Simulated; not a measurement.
**NSe: search for lower mean-field states**

Wanted for NSe: a search for lower mean-field states.

Computed with an electronic-structure code through its Python package. Level of theory: PBE/def2-SVP.

### 1 The system

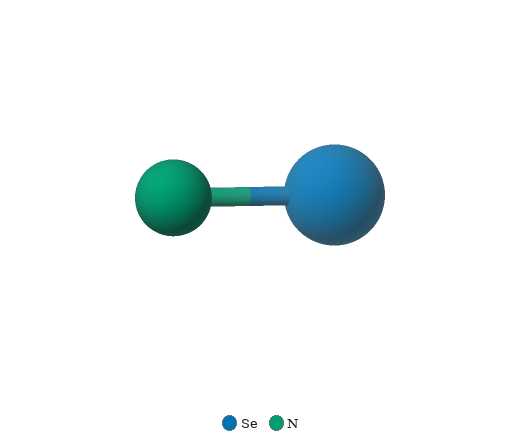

The starting structure, viewed from a chosen angle; selenium blue, nitrogen teal.

No structure file is read: the coordinates are typed or built in the script.

### 2 Script

The input, run_states.py:

```python
'''Does a wider search find a lower mean-field state of NSe?'''

import dft
import numpy as np

BASIS_SET = 'def2-SVP'
FUNCTIONAL = 'pbe'


def main() -> None:
    geometry_ang = [
        ('Se', [0.0, 0.0, 0.0]),
        ('N', [0.0, 0.0, 1.77]),
    ]
    nse = dft.Crystal.molecule()
    for symbol, xyz in geometry_ang:
        nse = nse.atom(symbol, xyz)
    symbols = [site.symbol for site in nse.cartesian_sites]

    start = np.array([site.position_ang for site in nse.cartesian_sites])
    for factor in [1.0, 1.3]:
        xyz = (start - start.mean(axis=0)) * factor
        scaled = dft.Crystal.molecule()
        for symbol, place in zip(symbols, xyz):
            scaled = scaled.atom(symbol, place.tolist())
        job = (
            scaled.calculation()
            .basis(gaussian=BASIS_SET)
            .functional(FUNCTIONAL)
            .accuracy('medium')
            .spin('collinear', total=1)
        )
        for search in ('off', 'standard'):
            try:
                rep = job.scf(lower_state_search=search).run(threads=1).report
            except dft.DftError as error:
                print(f'x{factor} search {search}: {type(error).__name__}')
                continue
            state = rep['mean_field']['state']
            print(f'all distances x{factor}, search {search:8s} E = {rep["free_energy_ev"]:.5f} eV  <S^2> = {abs(state["spin_squared"]):.3f}  other states met: {len(rep["mean_field"]["others"])}')


if __name__ == '__main__':
    main()
```

### 3 What the engine is handed

The engine receives this input (first run):

```yaml
crystal:
  periodic: [false, false, false]
  atoms:
    - { symbol: Se, position_ang: [0.0, 0.0, -0.885] }
    - { symbol: "N", position_ang: [0.0, 0.0, 0.885] }
accuracy: medium
basis:
  gaussian:
    orbitals: def2-SVP
hamiltonian:
  xc: pbe
magnetization:
  spin_polarized: true
  initial_magnetization: 1.0
scf:
  lower_state_search: "off"
```

### 4 Running it

Launch:

```
$ python run_states.py
```

Standard output:

```text
all distances x1.0, search off      E = -66816.27784 eV  <S^2> = 0.762  other states met: 0
all distances x1.0, search standard E = -66816.27784 eV  <S^2> = 0.762  other states met: 4
all distances x1.3, search off      E = -66813.86569 eV  <S^2> = 1.561  other states met: 0
all distances x1.3, search standard E = -66813.86569 eV  <S^2> = 1.561  other states met: 10
```

Wall time 7.9 s (1 thread of Arm Neoverse V2, shared host); peak memory 0.17 GiB.

### 5 Inputs of later runs

The engine's inputs for the other runs:

Run 2, against run 1:

```diff
@@ -16 +16 @@
-  lower_state_search: "off"
+  lower_state_search: standard
```

Run 3, against run 1:

```diff
@@ -4,2 +4,2 @@
-    - { symbol: Se, position_ang: [0.0, 0.0, -0.885] }
-    - { symbol: "N", position_ang: [0.0, 0.0, 0.885] }
+    - { symbol: Se, position_ang: [0.0, 0.0, -1.1505] }
+    - { symbol: "N", position_ang: [0.0, 0.0, 1.1505] }
```

Run 4, against run 1:

```diff
@@ -4,2 +4,2 @@
-    - { symbol: Se, position_ang: [0.0, 0.0, -0.885] }
-    - { symbol: "N", position_ang: [0.0, 0.0, 0.885] }
+    - { symbol: Se, position_ang: [0.0, 0.0, -1.1505] }
+    - { symbol: "N", position_ang: [0.0, 0.0, 1.1505] }
@@ -16 +16 @@
-  lower_state_search: "off"
+  lower_state_search: standard
```

### 6 Run by run

From the records of these 4 runs:

```csv
run,search,energy from run 1 (eV),<S²>,SCF cycles,CPU time (s)
1,off,0.0000,0.76,22,0.52
2,standard,0.0000,0.76,54,1.9
3,off,2.4121,1.56,21,0.76
4,standard,2.4121,1.56,104,4.3
```

### 7 What came out

| quantity | value |
| --- | --- |
| lower state found by the search | none |
| runs compared | 4 |

**Reading.** The search finds no state below that of the single start. In CPU time, run 4 cost about 8.3 times as much as run 1. What to keep in mind:
- The count of other states can hold repeated and symmetry-equivalent ends of the search; scaling all distances is a test, and for more than two atoms no physical path.
- The run takes the species as open-shell (spin multiplicity 2), which needn't be its ground state.
- The spin state was assumed, and another may lie lower.
